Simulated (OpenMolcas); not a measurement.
**SiH3S (SMILES [SiH3][S]): a chain of runs**

We compute the energy (UHF/STO-3G), then the energy (CASSCF(3,3)/STO-3G), then the energy (CASPT2(3,3)/STO-3G), then the energy (SC-NEVPT2(3,3)/STO-3G), then the energy (MRCI(3,3)/STO-3G) of SiH3S. 

Program for the calculation: OpenMolcas 26.06.

1 further run of the same task is left out (set aside as unsound or not needed).

## (1) The molecule

The species is SiH3S (5 atoms), meant as a doublet with charge 0. As SMILES, `[SiH3][S]`. The Si1–H3 distance was set to 2.549 Å, away from the relaxed value. At this shape a bond of the SMILES string is far longer than usual.

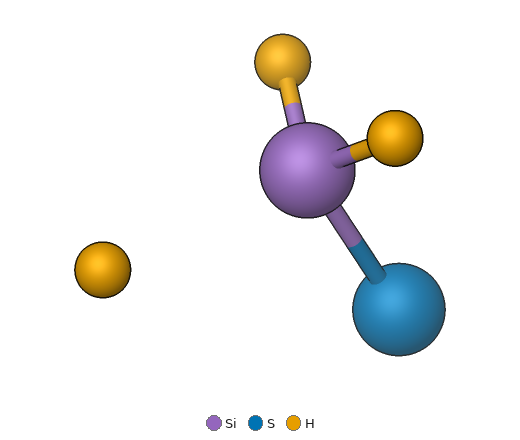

Viewed from a chosen angle; silicon purple, sulfur blue, hydrogen amber.

## (2) The energy at UHF/STO-3G (run 1)

File step1.inp:

```
&GATEWAY
  BasLib
  $CurrDir
  Coord
  5
  angstrom
  Si       0.369829       0.549471      -0.818881
  S        2.434059       0.180131      -0.515381
  H       -0.884570      -0.664450       1.038200
  H        0.040349       0.022111      -2.136031
  H        0.190729       1.993751      -0.751471
  Basis
  STO-3G
  Group
  NoSym

&SEWARD

&SCF
  UHF
  Spin
  2
  Scramble
  0.25
  PrOrbitals
  1 1
```

The basis set STO-3G is read from a file made from the Basis Set Exchange's data (not shown).

Run with:

```console
export MOLCAS_MEM=1860
pymolcas step1.inp > step1.log
```

The log of the run:

```text
--- Start Module: gateway ---
[...]
--- Stop Module: gateway /rc=_RC_ALL_IS_WELL_ ---
--- Start Module: seward ---
[...]
      Basis functions           21
--- Stop Module: seward /rc=_RC_ALL_IS_WELL_ ---
--- Start Module: scf ---
[...]
       Convergence after  37 Iterations
[...]
::    Total SCF energy                               -680.3633449419
[...]
      Total spin, S                                     0.8602126750
[...]
      Total electronic charge=   33.000000
      Total            charge=   -0.000000
[...]
      Dipole Moment (debye):
      Origin of the operator (angstrom)=    1.3897    0.3572   -0.6551
                   X= -9.7955E-01               Y=  7.8811E-02               Z= -6.8198E-03           Total=  9.8274E-01
      Quadrupole Moment (debye*angstrom):
[...]
--- Stop Module: scf /rc=_RC_ALL_IS_WELL_ ---
[...]
```

Wall time 2.2 s (1 thread of Arm Neoverse V1, shared host); peak memory 0.37 GiB.

## (3) A single-point energy at CASSCF(3,3)/STO-3G (run 2)

File step2.inp:

```
>>> EXPORT MOLCAS_PRINT=2

&GATEWAY
 BasLib = $CurrDir
 Coord
 5
 angstrom
 Si       0.369829       0.549471      -0.818881
 S        2.434059       0.180131      -0.515381
 H       -0.884570      -0.664450       1.038200
 H        0.040349       0.022111      -2.136031
 H        0.190729       1.993751      -0.751471
 Basis = STO-3G
 Group = NoSym

&SEWARD

&RASSCF
 FileOrb = $CurrDir/step1.UnaOrb
 Spin = 2
 Nactel = 3 0 0
 Inactive = 15
 Ras2 = 3
 OrbListing = Nothing
 OrbAppear = Compact
```

The basis set STO-3G is read from a file made from the Basis Set Exchange's data (not shown).

Run with:

```console
export MOLCAS_MEM=1860
pymolcas step2.inp > step2.log
```

The log of the run:

```text
--- Start Module: gateway ---
[...]
--- Stop Module: gateway /rc=_RC_ALL_IS_WELL_ ---
--- Start Module: seward ---
[...]
      Basis functions           21
--- Stop Module: seward /rc=_RC_ALL_IS_WELL_ ---
--- Start Module: rasscf ---
[...]
      Number of active orbitals                  3
[...]
      Spin quantum number                      0.5
[...]
      Active orbitals                            3
[...]
      Number of CSFs                             8
[...]
      Number of root(s) required                 1
[...]
      Convergence after  9 iterations
[...]
      printout of CI-coefficients larger than  0.05 for root  1
      energy=    -680.382014
      conf/sym  111     Coeff  Weight
             1  2u0  -0.90052 0.81094
             8  0u2  -0.43224 0.18683
      Natural orbitals and occupation numbers for root  1
      sym 1:   1.624106   1.000000   0.375894
      ************************************************************************************************************************
      *                                                    Final results                                                     *
[...]
::    RASSCF root number  1 Total energy:   -680.38201378
[...]
      Total electronic charge=   33.000000
      Total            charge=   -0.000000
[...]
      Dipole Moment (debye):
      Origin of the operator (angstrom)=    1.3897    0.3572   -0.6551
                   X= -9.7325E-01               Y=  1.4869E-01               Z= -1.0598E-01           Total=  9.9023E-01
      Quadrupole Moment (debye*angstrom):
[...]
--- Stop Module: rasscf /rc=_RC_ALL_IS_WELL_ ---
[...]
```

Wall time 1.7 s (1 thread of Arm Neoverse V1, shared host); peak memory 0.37 GiB.

## (4) The energy at CASPT2(3,3)/STO-3G (run 3)

File step3.input:

```
&GATEWAY
  BasLib=$CurrDir
  Coord
  5
  angstrom
  Si       0.369829       0.549471      -0.818881
  S        2.434059       0.180131      -0.515381
  H       -0.884570      -0.664450       1.038200
  H        0.040349       0.022111      -2.136031
  H        0.190729       1.993751      -0.751471
  Basis=STO-3G
  Group=NoSym

&SEWARD

&RASSCF
  FileOrb=$CurrDir/step2.RasOrb
  Spin=2
  Nactel=3 0 0
  Inactive=15
  Ras2=3
  OrbListing=Nothing
  OrbAppear=Compact

&CASPT2
  Imaginary=0.1
  Frozen=10
```

The basis set STO-3G is read from a file made from the Basis Set Exchange's data (not shown).

Run with:

```console
export MOLCAS_MEM=1860
pymolcas step3.input > step3.log
```

The log of the run:

```text
--- Start Module: gateway ---
[...]
--- Stop Module: gateway /rc=_RC_ALL_IS_WELL_ ---
[...]
      Basis functions           21
[...]
--- Start Module: rasscf ---
[...]
      Number of active orbitals                  3
[...]
      Spin quantum number                      0.5
[...]
      Active orbitals                            3
[...]
      Number of CSFs                             8
[...]
      Number of root(s) required                 1
[...]
      Convergence after  4 iterations
[...]
      printout of CI-coefficients larger than  0.05 for root  1
      energy=    -680.382014
      conf/sym  111     Coeff  Weight
             1  2u0  -0.90052 0.81094
             8  0u2  -0.43224 0.18683
      Natural orbitals and occupation numbers for root  1
      sym 1:   1.624106   1.000000   0.375894
      ************************************************************************************************************************
      *                                                    Final results                                                     *
[...]
::    RASSCF root number  1 Total energy:   -680.38201378
[...]
      Total electronic charge=   33.000000
      Total            charge=   -0.000000
[...]
      Dipole Moment (debye):
      Origin of the operator (angstrom)=    1.3897    0.3572   -0.6551
                   X= -9.7327E-01               Y=  1.4869E-01               Z= -1.0598E-01           Total=  9.9025E-01
      Quadrupole Moment (debye*angstrom):
[...]
--- Stop Module: rasscf /rc=_RC_ALL_IS_WELL_ ---
--- Start Module: caspt2 ---
[...]
      E2 (Variational):          -0.0403792302
      Total energy:            -680.4223930088
[...]
      Reference weight:           0.97729
[...]
::    CASPT2 Root  1     Total energy:   -680.42239301
[...]
--- Stop Module: caspt2 /rc=_RC_ALL_IS_WELL_ ---
[...]
```

Wall time 1.8 s (1 thread of Arm Neoverse V1, shared host); peak memory 0.37 GiB.

## (5) A single-point energy at SC-NEVPT2(3,3)/STO-3G (run 4)

File step4.inp:

```
&GATEWAY
 BasLib = $CurrDir
 Coord
 5
 angstrom
 Si       0.369829       0.549471      -0.818881
 S        2.434059       0.180131      -0.515381
 H       -0.884570      -0.664450       1.038200
 H        0.040349       0.022111      -2.136031
 H        0.190729       1.993751      -0.751471
 Basis = STO-3G
 Group = NoSym

&SEWARD

&RASSCF
 FileOrb = $CurrDir/step2.RasOrb
 Spin = 2
 Nactel = 3 0 0
 Inactive = 15
 Ras2 = 3
 OrbListing = Nothing
 OrbAppear = Compact

&CASPT2
 SC-NEVPT2
 Frozen = 10
```

The basis set STO-3G is read from a file made from the Basis Set Exchange's data (not shown).

Run with:

```console
export MOLCAS_MEM=1860
pymolcas step4.inp > step4.log
```

The log of the run:

```text
--- Start Module: gateway ---
[...]
--- Stop Module: gateway /rc=_RC_ALL_IS_WELL_ ---
[...]
      Basis functions           21
[...]
--- Start Module: rasscf ---
[...]
      Number of active orbitals                  3
[...]
      Spin quantum number                      0.5
[...]
      Active orbitals                            3
[...]
      Number of CSFs                             8
[...]
      Number of root(s) required                 1
[...]
      Convergence after  4 iterations
[...]
      printout of CI-coefficients larger than  0.05 for root  1
      energy=    -680.382014
      conf/sym  111     Coeff  Weight
             1  2u0  -0.90052 0.81094
             8  0u2  -0.43224 0.18683
      Natural orbitals and occupation numbers for root  1
      sym 1:   1.624106   1.000000   0.375894
      ************************************************************************************************************************
      *                                                    Final results                                                     *
[...]
::    RASSCF root number  1 Total energy:   -680.38201378
[...]
      Total electronic charge=   33.000000
      Total            charge=   -0.000000
[...]
      Dipole Moment (debye):
      Origin of the operator (angstrom)=    1.3897    0.3572   -0.6551
                   X= -9.7327E-01               Y=  1.4869E-01               Z= -1.0598E-01           Total=  9.9025E-01
      Quadrupole Moment (debye*angstrom):
[...]
--- Stop Module: rasscf /rc=_RC_ALL_IS_WELL_ ---
--- Start Module: caspt2 ---
[...]
      E2 (Variational):          -0.0396238849
[...]
      E2 (Variational):          -0.0395964281
      Total energy:            -680.4216102067
[...]
      Reference weight:           0.97806
[...]
::    SC-NEVPT2 Root  1     Total energy:   -680.42161021
[...]
--- Stop Module: caspt2 /rc=_RC_ALL_IS_WELL_ ---
[...]
```

Run time: 1.7 s. Hardware: 1 thread of Arm Neoverse V1, shared host; peak memory 0.37 GiB.

## (6) A single-point energy at MRCI(3,3)/STO-3G (run 5)

File step5.inp:

```
&GATEWAY
  BASLIB = $CurrDir
  COORD
  5
  angstrom
  Si       0.369829       0.549471      -0.818881
  S        2.434059       0.180131      -0.515381
  H       -0.884570      -0.664450       1.038200
  H        0.040349       0.022111      -2.136031
  H        0.190729       1.993751      -0.751471
  BASIS = STO-3G
  GROUP = NoSym

&SEWARD

&RASSCF
  FILEORB = $CurrDir/step2.RasOrb
  SPIN = 2
  NACTEL = 3 0 0
  INACTIVE = 15
  RAS2 = 3
  ORBLISTING = Nothing
  ORBAPPEAR = Compact

&MOTRA
  LUMORB
  FROZEN = 10

&GUGA
  ELECTRONS = 13
  SPIN = 2
  INACTIVE = 5
  ACTIVE = 3
  CIALL = 1

&MRCI
  SDCI
```

The basis set STO-3G is read from a file made from the Basis Set Exchange's data (not shown).

Run with:

```console
export MOLCAS_MEM=1860
pymolcas step5.inp > step5.log
```

The log of the run:

```text
--- Start Module: gateway ---
[...]
--- Stop Module: gateway /rc=_RC_ALL_IS_WELL_ ---
[...]
      Basis functions           21
[...]
      Number of active orbitals                  3
[...]
      Spin quantum number                      0.5
[...]
      Active orbitals                            3
[...]
      Number of CSFs                             8
[...]
      Number of root(s) required                 1
[...]
      Convergence after  4 iterations
[...]
      printout of CI-coefficients larger than  0.05 for root  1
      energy=    -680.382014
      conf/sym  111     Coeff  Weight
             1  2u0  -0.90052 0.81094
             8  0u2  -0.43224 0.18683
      Natural orbitals and occupation numbers for root  1
      sym 1:   1.624106   1.000000   0.375894
      ************************************************************************************************************************
      *                                                    Final results                                                     *
[...]
::    RASSCF root number  1 Total energy:   -680.38201378
[...]
      Dipole Moment (debye):
      Origin of the operator (angstrom)=    1.3897    0.3572   -0.6551
                   X= -9.7327E-01               Y=  1.4869E-01               Z= -1.0598E-01           Total=  9.9025E-01
      Quadrupole Moment (debye*angstrom):
[...]
--- Start Module: guga ---
[...]
--- Start Module: mrci ---
[...]
       (But an ACPF correction will be computed)
       USE THE DEFAULT ACPF G-VALUE GFAC=  0.15384615384615385
[...]
                      CI ENERGY:  -680.43905584
[...]
                ACPF CORRECTION:    -0.00250454
[...]
      Total electronic charge=   33.000000
      Total            charge=    0.000000
[...]
     ACPF CORRECTION:     -0.00250454
[...]
  CI State   1     Total energy:   -680.43905584     QDav:     -0.00298374     QACPF:     -0.00250454
[...]
```

It took 2 s on 1 thread of Arm Neoverse V1, shared host; peak memory 0.37 GiB.

## (7) Results

| quantity | value |
| --- | --- |
| run 1, UHF/STO-3G: total energy | -680.36334 Eh |
| run 1, UHF/STO-3G: dipole moment | 0.98 D |
| run 1, UHF/STO-3G: HOMO energy (highest over α and β) | -5.86 eV |
| run 1, UHF/STO-3G: LUMO energy (lowest over α and β) | 6.05 eV |
| run 1, UHF/STO-3G: ⟨S²⟩ | 1.600 |
| run 2, CASSCF(3,3)/STO-3G: total energy | -680.38201 Eh |
| run 2, CASSCF(3,3)/STO-3G: dipole moment (CASSCF density) | 0.99 D |
| run 3, CASPT2(3,3)/STO-3G: total energy | -680.42239 Eh |
| run 3, CASPT2(3,3)/STO-3G: dipole moment (CASSCF density) | 0.99 D |
| run 4, SC-NEVPT2(3,3)/STO-3G: total energy | -680.42161 Eh |
| run 4, SC-NEVPT2(3,3)/STO-3G: dipole moment (CASSCF density) | 0.99 D |
| run 5, MRCI(3,3)/STO-3G: total energy | -680.43906 Eh |
| run 5, MRCI(3,3)/STO-3G: dipole moment (CASSCF density) | 0.99 D |

In words: ⟨S²⟩ (run 1, UHF/STO-3G) is 1.60 where a pure doublet has 0.75: the reference is spin-contaminated. The run (run 1, UHF/STO-3G) may have ended on a state above the lowest. Mulliken charges (run 3, CASPT2(3,3)/STO-3G) of the CASSCF density run from -0.15 on H4 to +0.46 on Si1.
